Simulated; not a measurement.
**Geometry relaxation, with input and output: As**

System: As (R-3m, 2 atoms in the cell).
Method: DFT PBE, scalar-relativistic, plane waves, PAW, no spin polarisation.

Figures and captions count atoms from 1; the log counts them from 0 in places.

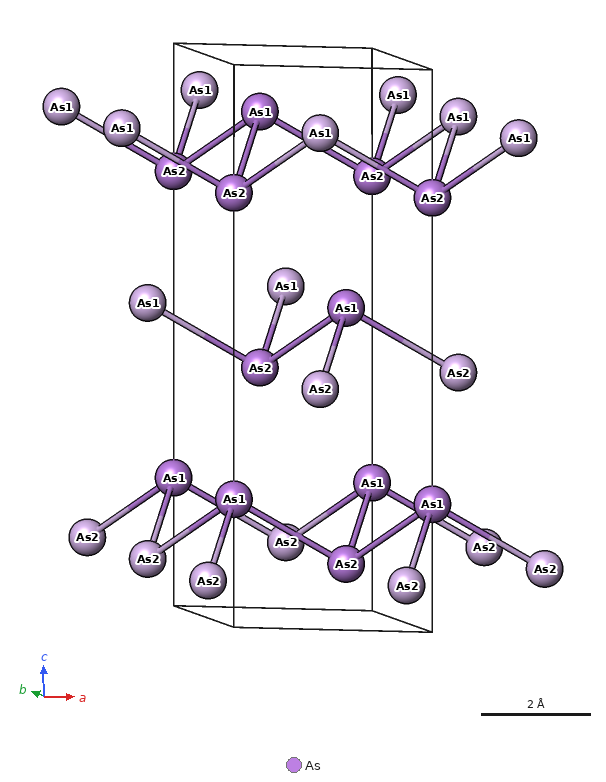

*The input geometry (ball-and-stick view of the cell 3 times as large as that of the calculation, set on its symmetry axes, seen slightly off an axis; neighbours outside the cell are drawn fainter; atoms are numbered from 1 in the order of the input).*

## Summary

| quantity | value |
| --- | --- |
| outcome | converged |
| space group (tolerance 0.01 Å) | R-3m (166) |
| electrons treated | 30 |
| free energy | −9712.2575 eV |
| Fermi energy | 10.834 eV |
| gap on the k-point mesh | none (metallic) |
| pressure | 2.21 GPa |
| final volume | 42.67 Å³ |
| largest force (length of the vector) at the end | 0.003 eV/Å |
| final cell | a = 4.062 Å, b = 4.062 Å, c = 4.062 Å, α = 55.69°, β = 55.69°, γ = 55.69° |
| hardware | 4 threads of Intel Xeon @ 2.50GHz (Skylake/Cascade Lake), 32 GiB of memory available, shared host |
| wall time | 8 s (CPU time 29 s) |
| peak memory | 0.52 GiB |

## Input
```yaml
crystal:
  lattice:
    - [1.8797499014, 1.0852741116, 3.4857664838]
    - [-1.8797499014, 1.0852741116, 3.4857664838]
    - [0.0, -2.1705482231, 3.4857664838]
  atoms:
    - { symbol: As, position: [0.22754, 0.22754, 0.22754] }
    - { symbol: As, position: [0.77246, 0.77246, 0.77246] }
basis:
  ecutwfc: 420
  ecutrho_ratio: 4
kpoints:
  mp_grid: { grid: [12, 12, 12] }
hamiltonian:
  xc: pbe
scf:
  occupations: { method: gaussian, width: 0.05 }
output:
  forces: true
  stress: true
  eigenvalues: true
relax:
  f_tol: 0.02
  max_steps: 40
  cell: { stress_tol: 0.2, fix: [volume] }
```

Launch command:
```bash
dft run input.yaml --threads 4 --pin off --max-ram 9216MiB --backend cpu --events-out ev --progress --plain --runs-dir out
```

## Log
```
Engine: dft, x86_64-unknown-linux-gnu
Pseudopotentials: kind: paw
Pseudopotential: As, paw, valence charge 15, recommended cutoff 420 eV (normal), As.paw
Functional definition: PBE
  parameter kappa = 0.804
  parameter beta = 0.06672455060314922
  exchange = pbe_x(kappa = kappa, mu = beta*pi^2/3)
  correlation = pbe_c(beta = beta)
Crystal: 2 atoms, lattice volume = 42.667 Å³
Basis set: ecut = 420 eV, 845 PW (Γ), exchange–correlation on 60×60×60 points (8 copies of the dense FFT grid, shifted against one another)
Bands: 19, of which v1, the nominal top of the filled ones, is band 15 counted from 1 (14 counted from 0)
Symmetry: 12 space group operations
Space group: R-3m (ITA 166), of the structure as read, at distance tolerance 3.5e-5 Å
k-points: 189 of 1728
Non-local potential: As, projectors of the file, l = 0: 2, l = 1: 2, l = 2: 3, l = 3: 1
PAW form: soft (Blöchl's): semilocal exchange-correlation on the pseudo side does not see the compensation charge
PAW one-centre angular grid: As, 590 points (default); XC on 64 Gauss nodes
Initial density: superposition of atomic densities (neutral atoms: chi_scale 0, normalization atom), corrected by the library's trained network
Initial wavefunctions: pseudopotential atomic-orbital guess
Functional: x = pbe(κ = 0.804, μ = 0.2195149727645171), c = pbe(β = 0.06672455060314922)
SCF iter   1: F=—  HF=-9712.250908 eV  |F-HF|=—  |Δ(HF+E_count)|=         —  Δρ=1.59e-3  dr2=1.01e-3  ethr=1.77e-3  ⟨swp⟩=5.8  Hψ=17071  notcnv=0
preconditioner: auto → Kerker (q_TF=auto, 2.573 Å⁻¹)  [metal: Δε(μ)=0.028 eV  Ē_g=10.268 eV  σ=0.050 eV  W_gap=0.30  n_scr=14 (ndim 8)  ℏωp=18.0 eV  f_vac=0.006  D(μ)=0.22/eV (n_scr^D=0)]
SCF iter   2: F=—  HF=-9712.250749 eV  |F-HF|=—  |Δ(HF+E_count)|=   1.59e-4  Δρ=9.55e-4  dr2=3.54e-4  ethr=3.36e-6  ⟨swp⟩=2.4  Hψ=7697  notcnv=0
SCF iter   3: F=—  HF=-9712.250857 eV  |F-HF|=—  |Δ(HF+E_count)|=   1.08e-4  Δρ=2.79e-4  dr2=4.32e-5  ethr=1.18e-6  ⟨swp⟩=2.0  Hψ=6428  notcnv=0
SCF iter   4: F=—  HF=-9712.250835 eV  |F-HF|=—  |Δ(HF+E_count)|=   2.17e-5  Δρ=1.27e-4  dr2=8.09e-6  ethr=1.44e-7  ⟨swp⟩=2.0  Hψ=6428  notcnv=0
SCF iter   5: F=—  HF=-9712.250834 eV  |F-HF|=—  |Δ(HF+E_count)|=   7.88e-7  Δρ=4.38e-5  dr2=1.00e-6  ethr=2.70e-8  ⟨swp⟩=2.0  Hψ=6428  notcnv=0
SCF iter   6: F=—  HF=-9712.250833 eV  |F-HF|=—  |Δ(HF+E_count)|=   9.84e-7  Δρ=1.78e-5  dr2=1.80e-7  ethr=3.34e-9  ⟨swp⟩=2.0  Hψ=6428  notcnv=0
SCF iter   7: F=-9712.250833 eV  HF=-9712.250833 eV  |F-HF|=6.99e-9  |Δ(HF+E_count)|=   4.17e-8  Δρ=4.52e-6  dr2=1.28e-8  ethr=3.33e-10  ⟨swp⟩=4.8  Hψ=14428  notcnv=0
SCF 1 converged in 7 iterations: F = -9712.250833 eV  dr2 = 1.28e-8
  greatest PAW one-centre occupation: 0.999 electrons in one spin orbital (limit 2), on the As atom at site 1 (counted from 0), in its partial waves of l = 2
relax step   1: F+E_penalty+E_count = -9712.25083345 eV  Δ(F+E_penalty+E_count) = +0.000e0 eV  max|allowed force component| = 2.297e-1 eV/Å  Δτ_max = 0.0000 Å  P = +3.565 GPa  Ω = 42.667 Å³  fix = [volume]  reactions: volume +3.565 GPa  (7 SCF iters, dr2 threshold 1.00e-7 eV, accepted)
Basis set: ecut = 420 eV, 851 PW (Γ), exchange–correlation on 60×60×60 points (8 copies of the dense FFT grid, shifted against one another)
Initial density: handed on by an earlier stage of this run
Initial wavefunctions: those handed on with the density
iter 1 solved again at ethr=3.04e-6 eV; its pass at ethr=3.10e-3 eV (dr2=9.11e-4 eV) is discarded
SCF iter   1: F=—  HF=-9712.256786 eV  |F-HF|=—  |Δ(HF+E_count)|=         —  Δρ=1.73e-3  dr2=9.28e-4  ethr=3.04e-6  ⟨swp⟩=1.3  Hψ=20560  notcnv=0
preconditioner: auto → none  [insulator: Δε(μ)=0.055 eV  Ē_g=10.214 eV  σ=0.050 eV  W_gap=0.51  n_scr=14 (ndim 8)  ℏωp=18.0 eV  f_vac=0.004  D(μ)=0.19/eV (n_scr^D=0)  ε∞_Penn≈4.1]
SCF iter   2: F=—  HF=-9712.256556 eV  |F-HF|=—  |Δ(HF+E_count)|=   2.31e-4  Δρ=7.11e-4  dr2=1.09e-4  ethr=3.04e-6  ⟨swp⟩=2.7  Hψ=5808  notcnv=0
SCF iter   3: F=—  HF=-9712.256552 eV  |F-HF|=—  |Δ(HF+E_count)|=   4.07e-6  Δρ=1.66e-4  dr2=4.49e-6  ethr=3.63e-7  ⟨swp⟩=2.7  Hψ=5177  notcnv=0
iter 4 did not close the SCF: its close was put off for the readings that it lacked (scf_convergence_deferred on its scf_iter line)
SCF iter   4: F=-9712.256553 eV  HF=-9712.256553 eV  |F-HF|=8.88e-8  |Δ(HF+E_count)|=   1.22e-6  Δρ=3.34e-5  dr2=1.34e-7  ethr=1.50e-8  ⟨swp⟩=2.3  Hψ=6428  notcnv=0
iter 5 did not close the SCF: its close was put off for the readings that it lacked (scf_convergence_deferred on its scf_iter line)
SCF iter   5: F=-9712.256553 eV  HF=-9712.256553 eV  |F-HF|=1.45e-8  |Δ(HF+E_count)|=   1.21e-7  Δρ=6.29e-6  dr2=1.15e-8  ethr=4.45e-10  ⟨swp⟩=2.0  Hψ=6428  notcnv=0
SCF iter   6: F=-9712.256553 eV  HF=-9712.256553 eV  |F-HF|=1.46e-11  |Δ(HF+E_count)|=   5.29e-9  Δρ=9.05e-7  dr2=9.52e-11  ethr=3.85e-11  ⟨swp⟩=1.1  Hψ=10795  notcnv=0
SCF 2 converged in 6 iterations: F = -9712.256553 eV  dr2 = 9.52e-11
relax step   2: F+E_penalty+E_count = -9712.25655307 eV  Δ(F+E_penalty+E_count) = -5.720e-3 eV  max|allowed force component| = 5.158e-2 eV/Å  Δτ_max = 0.0194 Å  P = +2.396 GPa  Ω = 42.667 Å³  energy of the carried Pulay correction = +2.071e-18 eV  fix = [volume]  reactions: volume +2.396 GPa  (6 SCF iters, dr2 threshold 2.00e-7 eV, accepted)
Basis set: ecut = 420 eV, 827 PW (Γ), exchange–correlation on 60×60×60 points (8 copies of the dense FFT grid, shifted against one another)
iter 1 solved again at ethr=2.52e-7 eV; its pass at ethr=3.10e-3 eV (dr2=7.57e-5 eV) is discarded
SCF iter   1: F=—  HF=-9712.257539 eV  |F-HF|=—  |Δ(HF+E_count)|=         —  Δρ=4.54e-4  dr2=8.17e-5  ethr=2.52e-7  ⟨swp⟩=3.0  Hψ=22882  notcnv=0
preconditioner: auto → none  [insulator: Δε(μ)=0.068 eV  Ē_g=10.213 eV  σ=0.050 eV  W_gap=0.58  n_scr=14 (ndim 8)  ℏωp=18.0 eV  f_vac=0.004  D(μ)=0.16/eV (n_scr^D=0)  ε∞_Penn≈4.1]
SCF iter   2: F=—  HF=-9712.257534 eV  |F-HF|=—  |Δ(HF+E_count)|=   5.34e-6  Δρ=2.26e-4  dr2=1.34e-5  ethr=2.52e-7  ⟨swp⟩=2.0  Hψ=4078  notcnv=0
SCF iter   3: F=—  HF=-9712.257537 eV  |F-HF|=—  |Δ(HF+E_count)|=   3.02e-6  Δρ=4.04e-5  dr2=5.08e-7  ethr=4.45e-8  ⟨swp⟩=2.8  Hψ=6460  notcnv=0
iter 4 did not close the SCF: its close was put off for the readings that it lacked (scf_convergence_deferred on its scf_iter line)
SCF iter   4: F=-9712.257537 eV  HF=-9712.257537 eV  |F-HF|=1.65e-8  |Δ(HF+E_count)|=   1.50e-7  Δρ=1.17e-5  dr2=2.36e-8  ethr=1.69e-9  ⟨swp⟩=2.9  Hψ=6427  notcnv=0
iter 5 did not close the SCF: its close was put off for the readings that it lacked (scf_convergence_deferred on its scf_iter line)
SCF iter   5: F=-9712.257537 eV  HF=-9712.257537 eV  |F-HF|=1.61e-9  |Δ(HF+E_count)|=   2.02e-8  Δρ=1.19e-6  dr2=6.87e-10  ethr=7.86e-11  ⟨swp⟩=3.0  Hψ=6428  notcnv=0
SCF iter   6: F=-9712.257537 eV  HF=-9712.257537 eV  |F-HF|=1.82e-12  |Δ(HF+E_count)|=  7.49e-10  Δρ=3.09e-7  dr2=2.66e-11  ethr=2.29e-12  ⟨swp⟩=1.0  Hψ=10774  notcnv=0
SCF 3 converged in 6 iterations: F = -9712.257537 eV  dr2 = 2.66e-11
relax step   3: F+E_penalty+E_count = -9712.25753699 eV  Δ(F+E_penalty+E_count) = -9.839e-4 eV  max|allowed force component| = 3.122e-3 eV/Å  Δτ_max = 0.0006 Å  P = +2.212 GPa  Ω = 42.667 Å³  fix = [volume]  reactions: volume +2.212 GPa  (6 SCF iters, dr2 threshold 2.00e-7 eV, accepted)
Initial wavefunctions: pseudopotential atomic-orbital guess (no wavefunctions were taken with the density)
iter 1 solved again at ethr=3.73e-8 eV; its pass at ethr=3.10e-3 eV (dr2=1.12e-5 eV) is discarded
SCF iter   1: F=—  HF=-9712.257541 eV  |F-HF|=—  |Δ(HF+E_count)|=         —  Δρ=1.74e-5  dr2=6.24e-9  ethr=3.73e-8  ⟨swp⟩=2.6  Hψ=25065  notcnv=0
preconditioner: auto → none  [insulator: Δε(μ)=0.068 eV  Ē_g=10.214 eV  σ=0.050 eV  W_gap=0.58  n_scr=14 (ndim 8)  ℏωp=18.0 eV  f_vac=0.004  D(μ)=0.16/eV (n_scr^D=0)  ε∞_Penn≈4.1]
SCF iter   2: F=—  HF=-9712.257543 eV  |F-HF|=—  |Δ(HF+E_count)|=   1.72e-6  Δρ=8.59e-6  dr2=1.36e-9  ethr=2.08e-11  ⟨swp⟩=2.0  Hψ=6427  notcnv=0
iter 3 did not close the SCF: its close was put off for the readings that it lacked (scf_convergence_deferred on its scf_iter line)
SCF iter   3: F=-9712.257543 eV  HF=-9712.257543 eV  |F-HF|=1.40e-9  |Δ(HF+E_count)|=   3.18e-7  Δρ=6.57e-7  dr2=7.66e-11  ethr=4.54e-12  ⟨swp⟩=2.0  Hψ=5956  notcnv=0
iter 4 did not close the SCF: its close was put off for the readings that it lacked (scf_convergence_deferred on its scf_iter line)
SCF iter   4: F=-9712.257543 eV  HF=-9712.257543 eV  |F-HF|=1.67e-10  |Δ(HF+E_count)|=   1.27e-9  Δρ=2.14e-7  dr2=2.68e-12  ethr=1.00e-12  ⟨swp⟩=2.1  Hψ=4856  notcnv=0
iter 5 did not close the SCF: its close was put off for the readings that it lacked (scf_convergence_deferred on its scf_iter line)
SCF iter   5: F=-9712.257543 eV  HF=-9712.257543 eV  |F-HF|=0.00e0  |Δ(HF+E_count)|=  1.64e-10  Δρ=1.85e-8  dr2=1.45e-13  ethr=1.00e-12  ⟨swp⟩=1.0  Hψ=3591  notcnv=0
iter 6 did not close the SCF: its close was put off for the readings that it lacked (scf_convergence_deferred on its scf_iter line)
SCF iter   6: F=-9712.257543 eV  HF=-9712.257543 eV  |F-HF|=1.82e-12  |Δ(HF+E_count)|=    0.00e0  Δρ=3.62e-9  dr2=2.13e-15  ethr=1.00e-12  ⟨swp⟩=1.0  Hψ=3591  notcnv=0
SCF iter   7: F=-9712.257543 eV  HF=-9712.257543 eV  |F-HF|=1.82e-12  |Δ(HF+E_count)|=    0.00e0  Δρ=2.41e-9  dr2=1.22e-15  ethr=1.00e-12  ⟨swp⟩=1.0  Hψ=7938  notcnv=0
SCF 4 converged in 7 iterations: F = -9712.257543 eV  dr2 = 1.22e-15
relax step   4: F+E_penalty+E_count = -9712.25754323 eV  Δ(F+E_penalty+E_count) = -6.241e-6 eV  max|allowed force component| = 3.099e-3 eV/Å  Δτ_max = 0.0000 Å  P = +2.212 GPa  Ω = 42.667 Å³  fix = [volume]  reactions: volume +2.212 GPa  stress off target by 1.79e-3 GPa on what of the cell is left free  SCF on the basis re-selected at this cell (its energy is not comparable with the rows above)  (7 SCF iters)
```

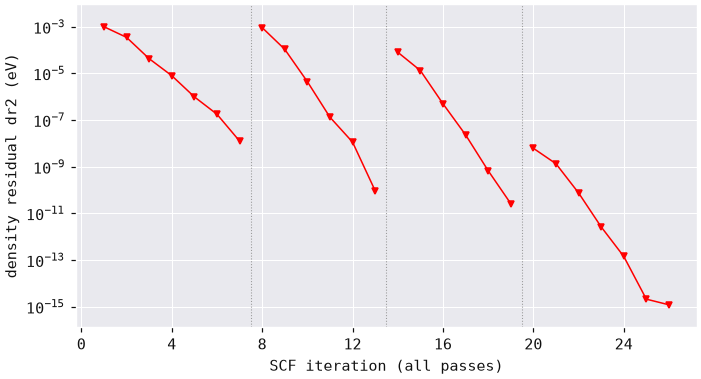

*Convergence of the self-consistent field: density residual dr2 against the SCF iteration. The dotted lines part the SCF passes of the relaxation: geometry steps, rejected trials and re-solves on a re-selected basis.*

The passes take 7, 6, 6 and 7 iterations.

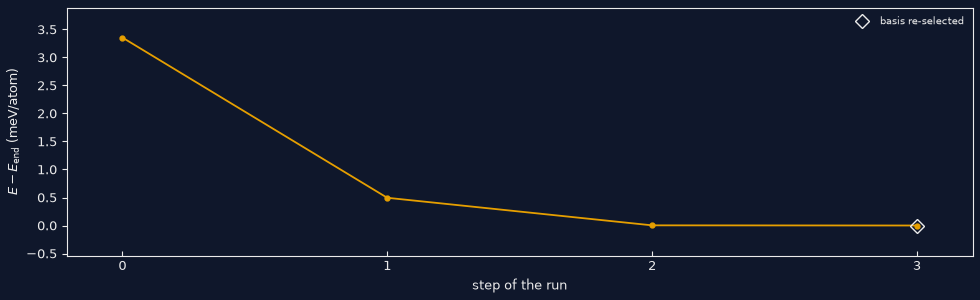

*Progress of the relaxation, step by step (the first geometry is step 0 here and step 1 in the log).*

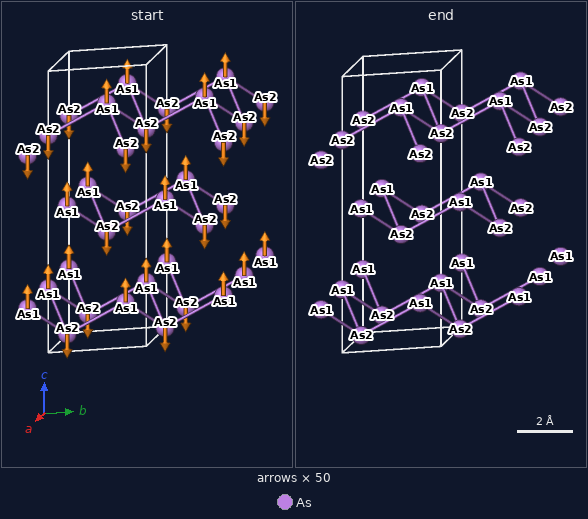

*Before (left) and after (right) the relaxation, at one scale (ball-and-stick view of the cell 3 times as large as that of the calculation, set on its symmetry axes, repeated 2 × 2 × 1, seen slightly off an axis). The orange arrows give the displacements (without the part carried along by the change of the cell), magnified 50 times.*

The largest moves relative to the cell, 0.018 Å, are those of As1 and As2. The drawn cell changes at constant volume: a 3.760 → 3.795 Å (+0.9 %), b 3.759 → 3.795 Å (+0.9 %), c 10.457 → 10.262 Å (−1.9 %). Among the contacts that change: As1–As2 2.516 → 2.541 Å. The space group stays R-3m (No. 166). After 2 geometry steps the energy has fallen by 3.4 meV per atom. Largest force component: 0.23 eV/Å at the start, 0.0031 eV/Å at the end. Pressure: 3.57 GPa at the start and 2.21 GPa at the end. A last SCF at the same geometry on a re-selected plane-wave basis shifts the energy by next to nothing (0.0 meV per atom). (Atoms are counted from 1 in the order of the input.)

```
basis re-selected at this cell: Δ(F+E_penalty+E_count) = -6.241e-6 eV, ΔP = -0.000 GPa vs the last step (what re-selecting the basis moved, of the pressure what is left beyond the Pulay correction that the steps carried, after the strain that the cell walked since its last selection, with what the two solves' SCF thresholds leave and, on support functions, any second-order correction that the steps lacked; it is no measure of the basis error at this ecutwfc). This SCF's stress stands 1.79e-3 GPa from its target on what of the cell is left free (relax.cell.stress_tol is 2.00e-1 GPa) and its largest allowed force component is 3.10e-3 eV/Å (relax.f_tol is 2.00e-2 eV/Å): within both
SCF converged after 7 iterations
Free energy (F): -9712.257543 eV
Harris-Foulkes:  -9712.257543 eV  (|F-HF|=1.82e-12)
Internal energy: -9712.257338 eV  (E = F + TS)
E sigma→0 (E₀):  -9712.257441 eV
Entropy (-TS):   -0.000205 eV (-0.103 meV/atom)
Fermi energy:    10.834332 eV
--- Per-component energies (eV) ---
  E_band       = -462.916975
  E_kinetic    = 205.003101
  E_local      = -3298.057130  (includes V_loc(G=0)·N_el)
  E_nonlocal   = -1341.414118
  E_hartree    = 1832.076206
  E_xc         = -158.577734
  E_vxc        = -158.594625  (∫ρ·V_xc dr)
  E_paw        = -3669.160251  (= ΣΔE_a)
  E_vpaw       = 465.993370  (= ΣTr[D̂ρ^β])
  E_aug_tail   = 0.000016  (compensation charges beyond the density's cutoff)
  E_ewald      = -3282.127428
  E_smearing   = -0.000205  (= −TS)
  E_closure    = -0.000000  (closes the sum)
  Σ components = -9712.257543   (vs F -9712.257543, Δ=0.00e0)
--- Forces (eV/Å), atoms counted from 1 ---
  atom   1  As     0.00000000    -0.00000000    -0.00309852
  atom   2  As    -0.00000000     0.00000000     0.00309852
  max |Σ_I F_I| component: 1.57e-18 eV/Å
--- Stress (GPa, compression-positive) ---
        2.212446       0.000000       0.000000
        0.000000       2.212446      -0.000000
        0.000000      -0.000000       2.209757
  P = ⅓ Tr σ = 2.2115 GPa (22.115 kbar)
--- Band table (eV; the first three rows and the last of 189) ---
  k-point 0: bands = ["-25.4289", "-25.4289", "-25.3868", "-25.3868", "-25.3582", "-25.3232", "-25.3232", "-25.3110", "-25.2793", "-25.2793", "-4.1184", "5.1404", "8.4786", "8.8379", "8.8379", "12.8659", "13.9134", "13.9134", "17.5014"]
  k-point 1: bands = ["-25.4279", "-25.4269", "-25.3861", "-25.3854", "-25.3576", "-25.3241", "-25.3234", "-25.3122", "-25.2810", "-25.2804", "-4.0258", "4.7802", "8.5100", "8.7866", "8.8771", "12.9644", "13.6994", "13.7806", "16.9764"]
  k-point 2: bands = ["-25.4252", "-25.4212", "-25.3840", "-25.3814", "-25.3559", "-25.3268", "-25.3243", "-25.3158", "-25.2858", "-25.2838", "-3.7495", "3.8847", "8.4301", "8.6583", "9.1293", "12.8173", "13.2802", "13.3794", "16.5799"]
  k-point 188: bands = ["-25.4126", "-25.4126", "-25.3804", "-25.3804", "-25.3515", "-25.3265", "-25.3265", "-25.3167", "-25.2979", "-25.2979", "-2.5701", "0.6462", "9.1717", "9.1717", "10.2245", "11.3655", "11.3655", "12.4623", "19.2293"]
--- Relaxed structure (3 steps of the walk, 3 accepted, 1 SCFs on fresh bases) ---
  F+E_penalty+E_count = -9712.25754323 eV   max|allowed force component| = 3.099e-3 eV/Å   (the final SCF, on the basis selected at the relaxed cell)
  cell:  # Å, volume = 42.6667 Å³
    - [1.8975513125245593, 1.0955517611035372, 3.4206715362547953]
    - [-1.8975513125245593, 1.0955517611035372, 3.4206715362547953]
    - [3.843612142359989e-33, -2.1911035221580084, 3.42067153627051]
  atoms:
    - { symbol: As, position: [0.22933882914324713, 0.22933882914324713, 0.22933882914324716] }
    - { symbol: As, position: [0.7706611708567529, 0.7706611708567529, 0.770661170856753] }
```

## Trajectory as extended XYZ (Å, eV, eV/Å), 4 frames, from step=1 to step=4
```
2
Lattice="1.8798 1.0853 3.4858 -1.8798 1.0853 3.4858 0.0000 -2.1705 3.4858" Properties=species:S:1:pos:R:3:forces:R:3 step=1 energy=-9712.25083 pressure_GPa=3.57
As    0.0000    0.0000    2.3795    0.0000   0.0000   0.2297
As    0.0000    0.0000    8.0778    0.0000   0.0000  -0.2297
2
Lattice="1.8891 1.0907 3.4513 -1.8891 1.0907 3.4513 0.0000 -2.1813 3.4513" Properties=species:S:1:pos:R:3:forces:R:3 step=2 energy=-9712.25655 pressure_GPa=2.40
As    0.0000    0.0000    2.3752    0.0000   0.0000  -0.0516
As    0.0000    0.0000    7.9789    0.0000   0.0000   0.0516
2
Lattice="1.8976 1.0956 3.4207 -1.8976 1.0956 3.4207 0.0000 -2.1911 3.4207" Properties=species:S:1:pos:R:3:forces:R:3 step=3 energy=-9712.25754 pressure_GPa=2.21
As    0.0000    0.0000    2.3535    0.0000   0.0000  -0.0031
As    0.0000    0.0000    7.9085    0.0000   0.0000   0.0031
2
Lattice="1.8976 1.0956 3.4207 -1.8976 1.0956 3.4207 0.0000 -2.1911 3.4207" Properties=species:S:1:pos:R:3:forces:R:3 step=4 energy=-9712.25754 pressure_GPa=2.21
As    0.0000    0.0000    2.3535    0.0000   0.0000  -0.0031
As    0.0000    0.0000    7.9085    0.0000   0.0000   0.0031
```
